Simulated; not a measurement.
Run report: SnPH5Cl2O2, nudged elastic band (part 2 of 2)

Continued. System: SnPH5Cl2O2. Method: RKS BLYP/def2-SVP. It belongs to a series of runs on one base structure; here: band between the two ends.

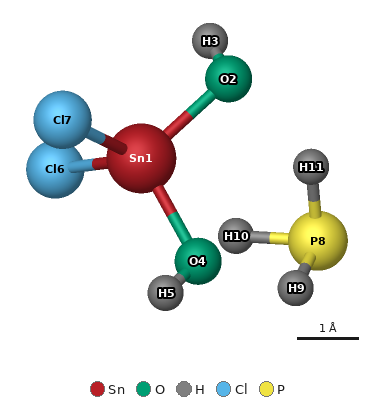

**Figure 1.** The starting structure (ball-and-stick view, seen at a tilt; atoms are numbered from 1 in the order of the input). Sticks mark near contacts.

## The last band as extended XYZ (Å, eV, eV/Å)
```
11
Properties=species:S:1:pos:R:3:forces:R:3 image=0 energy=-44326.86432
Sn   -0.1541   -0.4586   -0.0204    0.0019  -0.0007  -0.0011
O    -0.3936   -0.2894    1.9599    0.0025  -0.0016   0.0020
H    -1.2387    0.1734    2.1456   -0.0020   0.0029  -0.0013
O     1.8187   -0.3299   -0.3252   -0.0011   0.0009   0.0017
H     2.0612   -0.8497   -1.1213   -0.0003  -0.0012  -0.0010
Cl   -1.3710    1.2678   -1.1251   -0.0015   0.0000  -0.0009
Cl   -0.9236   -2.5648   -0.8251    0.0004   0.0003  -0.0002
P     1.8283    3.1176    1.7352   -0.0007   0.0000   0.0010
H     2.5096    2.1810    0.8790    0.0001  -0.0006  -0.0002
H     0.8320    3.4081    0.7342   -0.0008   0.0006   0.0000
H     1.0235    2.0785    2.3264    0.0017  -0.0008   0.0001
11
Properties=species:S:1:pos:R:3:forces:R:3 image=1 energy=-44326.74354
Sn   -0.0226   -0.1417    0.0304   -0.0654  -0.1214   0.0138
O    -0.2489   -0.0202    2.0311   -0.0072  -0.0725  -0.0476
H    -1.1955   -0.0921    2.2815   -0.0232  -0.0340  -0.0752
O     1.9173   -0.1300   -0.4824   -0.0610   0.0029   0.0523
H     2.0930   -0.9709   -0.9609   -0.0010   0.0219   0.0253
Cl   -1.2620    1.4937   -1.1811   -0.0029  -0.0184   0.0363
Cl   -0.8603   -2.2876   -0.5729   -0.0456  -0.1015  -0.0824
P     1.6044    2.8988    1.6449    0.0768   0.1121   0.0253
H     2.4501    1.9762    0.9316   -0.0105   0.0193   0.0197
H     0.7760    3.1535    0.4939    0.0084   0.0107   0.0272
H     0.7410    1.8544    2.1469    0.1315   0.1811   0.0053
11
Properties=species:S:1:pos:R:3:forces:R:3 image=2 energy=-44325.91590
Sn    0.2126    0.1900    0.0204    0.0141   0.0020  -0.0011
O    -0.2941    0.2043    2.1120   -0.0115   0.0290   0.0046
H    -1.2121    0.0183    2.4194    0.0046  -0.0279  -0.0001
O     2.1244   -0.1590   -0.5477   -0.0054  -0.0009   0.0047
H     2.1369   -1.0571   -0.9491   -0.0012   0.0009   0.0010
Cl   -1.1748    1.5699   -1.3810   -0.0048   0.0080  -0.0032
Cl   -0.7244   -1.9922   -0.3830   -0.0030  -0.0064   0.0010
P     1.3594    2.5578    1.5855   -0.0082  -0.0040  -0.0120
H     2.4716    1.9060    0.9599   -0.0012  -0.0025   0.0040
H     0.7906    3.1315    0.4033    0.0059   0.0016   0.0040
H     0.3024    1.3647    2.1232    0.0106   0.0001  -0.0029
11
Properties=species:S:1:pos:R:3:forces:R:3 image=3 energy=-44327.13353
Sn    0.4791    0.4555   -0.0149    0.0161   0.0206  -0.0126
O    -0.4185    0.1555    2.3964    0.0084  -0.0066   0.0077
H    -1.1701   -0.4724    2.4085   -0.0218  -0.0206   0.0035
O     2.1819   -0.0904   -0.9689   -0.0013   0.0029  -0.0245
H     2.0688   -0.9950   -1.3306   -0.0122  -0.0037  -0.0268
Cl   -1.1983    1.4813   -1.4291    0.0020  -0.0004  -0.0005
Cl   -0.4903   -1.7890    0.1039    0.0332   0.0119   0.0450
P     1.4379    2.4704    1.3204    0.0000   0.0016  -0.0189
H     2.7402    2.2149    0.7667    0.0384   0.0091  -0.0156
H     1.0587    3.3406    0.2369    0.0328   0.0056  -0.0048
H    -0.6970    0.9627    2.8736   -0.0954  -0.0204   0.0475
11
Properties=species:S:1:pos:R:3:forces:R:3 image=4 energy=-44327.25543
Sn    0.3560    0.6047   -0.3053   -0.0123   0.0117  -0.0177
O     0.0959    0.0598    2.8141    0.0626   0.0123   0.0373
H    -0.4227   -0.6853    2.4382    0.0270  -0.0078   0.0004
O     2.1268   -0.1561   -0.8926   -0.0040   0.0014   0.0008
H     2.0029   -1.0235   -1.3326   -0.0158  -0.0075  -0.0059
Cl   -0.8939    1.4429   -2.1859    0.0286   0.0009  -0.0525
Cl   -0.9713   -1.3680    0.2251   -0.0232   0.0293   0.0128
P     0.8995    2.6047    1.2038   -0.0410  -0.0039  -0.0231
H     2.2699    2.1584    1.2281   -0.0294  -0.0160   0.0458
H     1.1233    3.4222    0.0341    0.0181   0.0073  -0.0109
H    -0.5940    0.6743    3.1359   -0.0106  -0.0277   0.0131
11
Properties=species:S:1:pos:R:3:forces:R:3 image=5 energy=-44327.39100
Sn    0.2296    0.6522   -0.1484    0.0014   0.0125  -0.0001
O     0.4769   -0.0465    2.5319    0.0031  -0.0186  -0.0336
H     0.3713   -1.0086    2.3734    0.0636  -0.0195   0.0009
O     1.8901   -0.4777   -0.3508   -0.0199  -0.0314   0.0507
H     1.9214   -0.8160   -1.2712   -0.0171   0.0130   0.0029
Cl   -0.3515    1.2935   -2.4102    0.0427  -0.0103  -0.0140
Cl   -1.6110   -0.8510    0.3548   -0.0476   0.0451   0.0183
P     0.6268    2.8071    1.1847   -0.0159   0.0134  -0.0008
H     2.0129    2.4280    1.2931   -0.0213   0.0140   0.0092
H     0.8468    3.5482   -0.0313   -0.0082   0.0053  -0.0138
H    -0.4209    0.2047    2.8370    0.0192  -0.0235  -0.0197
11
Properties=species:S:1:pos:R:3:forces:R:3 image=6 energy=-44327.64456
Sn    0.0965    0.7595    0.0272    0.0074   0.0000  -0.0117
O     0.5803   -0.1408    2.3694   -0.0112   0.0025   0.0064
H     1.1750   -0.7892    1.9155    0.0031  -0.0015  -0.0062
O     1.5425   -0.6821    0.0183   -0.0039   0.0017   0.0186
H     1.7325   -0.9515   -0.9041    0.0032  -0.0012  -0.0156
Cl   -0.0368    1.0996   -2.3759   -0.0029   0.0022   0.0042
Cl   -2.0414   -0.2699    0.5150    0.0003  -0.0020   0.0049
P     0.5080    3.0481    1.1152    0.0002  -0.0074   0.0021
H     1.8834    2.6793    1.3426   -0.0021   0.0017   0.0018
H     0.8052    3.6223   -0.1732    0.0024  -0.0003  -0.0028
H    -0.2526   -0.6413    2.5129    0.0034   0.0043  -0.0017
```

The run was set up as follows.

## Input file
```yaml
crystal:
  periodic: [false, false, false]
  atoms:
    - { symbol: Sn, position_ang: [-0.154108, -0.458576, -0.020436] }
    - { symbol: O, position_ang: [-0.393644, -0.289437, 1.959906] }
    - { symbol: H, position_ang: [-1.238665, 0.173388, 2.14556] }
    - { symbol: O, position_ang: [1.818719, -0.329857, -0.325197] }
    - { symbol: H, position_ang: [2.061221, -0.849698, -1.121268] }
    - { symbol: Cl, position_ang: [-1.370969, 1.267832, -1.125136] }
    - { symbol: Cl, position_ang: [-0.923583, -2.564814, -0.825132] }
    - { symbol: P, position_ang: [1.828346, 3.117616, 1.735176] }
    - { symbol: H, position_ang: [2.509562, 2.181043, 0.878955] }
    - { symbol: H, position_ang: [0.832006, 3.408133, 0.734151] }
    - { symbol: H, position_ang: [1.023513, 2.078469, 2.326421] }
basis:
  gaussian: { orbitals: def2-SVP }
hamiltonian:
  xc: blyp
neb:
  order_check: false
  images: 5
  f_tol: 0.03
  max_iterations: 60
  final_atoms:
    - { symbol: Sn, position_ang: [0.09646347, 0.75950296, 0.0272267] }
    - { symbol: O, position_ang: [0.58033459, -0.14076477, 2.36936837] }
    - { symbol: H, position_ang: [1.17495067, -0.7892089, 1.91553005] }
    - { symbol: O, position_ang: [1.54252828, -0.68206512, 0.01832805] }
    - { symbol: H, position_ang: [1.73248507, -0.95149028, -0.90406984] }
    - { symbol: Cl, position_ang: [-0.03684365, 1.09955955, -2.37590649] }
    - { symbol: Cl, position_ang: [-2.04143622, -0.26985378, 0.51495809] }
    - { symbol: P, position_ang: [0.50797508, 3.04812551, 1.1152159] }
    - { symbol: H, position_ang: [1.8834027, 2.67932442, 1.34264217] }
    - { symbol: H, position_ang: [0.80518087, 3.62228033, -0.17319597] }
    - { symbol: H, position_ang: [-0.25264286, -0.64131091, 2.51290296] }
  initial_path:
    images:
      - { positions_ang: [[-0.154108, -0.458576, -0.020436], [-0.393644, -0.289437, 1.959906], [-1.238665, 0.173388, 2.14556], [1.818719, -0.329857, -0.325197], [2.061221, -0.849698, -1.121268], [-1.370969, 1.267832, -1.125136], [-0.923583, -2.564814, -0.825132], [1.828346, 3.117616, 1.735176], [2.509562, 2.181043, 0.878955], [0.832006, 3.408133, 0.734151], [1.023513, 2.078469, 2.326421]] }
      - { positions_ang: [[-0.092772, -0.31428593, -0.01214164], [-0.26085161, -0.19080703, 2.07796604], [-1.12530168, 0.01549008, 2.31226239], [1.84054231, -0.21102118, -0.42642426], [2.11850554, -0.8717785, -0.99036902], [-1.30092855, 1.47545819, -1.02936961], [-0.95928469, -2.38985406, -0.81065116], [1.54385163, 2.88689177, 1.4404676], [2.3680528, 2.1982593, 1.15769141], [1.01432297, 3.33607364, 0.39813617], [0.84626127, 1.79967273, 2.24543209]] }
      - { positions_ang: [[-0.03143599, -0.16999586, -0.00384728], [-0.12805922, -0.09217707, 2.19602607], [-1.01193837, -0.14240784, 2.47896478], [1.86236561, -0.09218535, -0.52765152], [2.17579009, -0.893859, -0.85947004], [-1.2308881, 1.68308437, -0.93360322], [-0.99498638, -2.21489413, -0.79617033], [1.25935727, 2.65616754, 1.1457592], [2.22654361, 2.2154756, 1.43642783], [1.19663994, 3.26401429, 0.06212133], [0.66900954, 1.52087646, 2.16444318]] }
      - { positions_ang: [[0.02990001, -0.0257058, 0.00444708], [0.00473318, 0.0064529, 2.31408611], [-0.89857505, -0.30030576, 2.64566716], [1.88418892, 0.02665047, -0.62887878], [2.23307463, -0.91593951, -0.72857106], [-1.16084764, 1.89071056, -0.83783683], [-1.03068807, -2.03993419, -0.78168949], [0.9748629, 2.4254433, 0.85105079], [2.08503441, 2.2326919, 1.71516424], [1.3789569, 3.19195493, -0.2738935], [0.49175781, 1.24208019, 2.08345427]] }
      - { positions_ang: [[0.05208783, 0.23603046, 0.01204029], [0.19660031, -0.04261966, 2.33251353], [-0.20739981, -0.46327347, 2.40228813], [1.77030204, -0.20958806, -0.41314317], [2.06621145, -0.92778976, -0.78707066], [-0.78617965, 1.62699356, -1.35052672], [-1.36760412, -1.44990739, -0.34947363], [0.81923363, 2.63300404, 0.93910583], [2.01782384, 2.3815694, 1.59099022], [1.18769823, 3.33539673, -0.24032765], [0.24362425, 0.61428316, 2.22660384]] }
      - { positions_ang: [[0.07427565, 0.49776671, 0.0196335], [0.38846745, -0.09169222, 2.35094095], [0.48377543, -0.62624119, 2.15890909], [1.65641516, -0.44582659, -0.19740756], [1.89934826, -0.93964002, -0.84557025], [-0.41151165, 1.36327655, -1.86321661], [-1.70452017, -0.85988059, 0.08274223], [0.66360435, 2.84056477, 1.02716087], [1.95061327, 2.53044691, 1.4668162], [0.99643955, 3.47883853, -0.20676181], [-0.0045093, -0.01351387, 2.3697534]] }
      - { positions_ang: [[0.09646347, 0.75950296, 0.0272267], [0.58033459, -0.14076477, 2.36936837], [1.17495067, -0.7892089, 1.91553005], [1.54252828, -0.68206512, 0.01832805], [1.73248507, -0.95149028, -0.90406984], [-0.03684365, 1.09955955, -2.37590649], [-2.04143622, -0.26985378, 0.51495809], [0.50797508, 3.04812551, 1.1152159], [1.8834027, 2.67932442, 1.34264217], [0.80518087, 3.62228033, -0.17319597], [-0.25264286, -0.64131091, 2.51290296]] }
```

Run as:
```bash
dft run input.yaml --threads 4 --pin off --max-ram 5120MiB --backend cpu --events-out ev --progress --plain --runs-dir out
```

## Summary

```tsv
quantity	value
outcome	converged
highest image above the start	0.948 eV
highest image above the end	1.729 eV
hardware	4 threads of AMD EPYC (Zen 3), 24 GiB of memory available, shared host
wall time	6.8 min (CPU time 25 min)
peak memory	0.23 GiB
```

## Remarks

Whether the highest image is a saddle point, and of what order, was not checked.
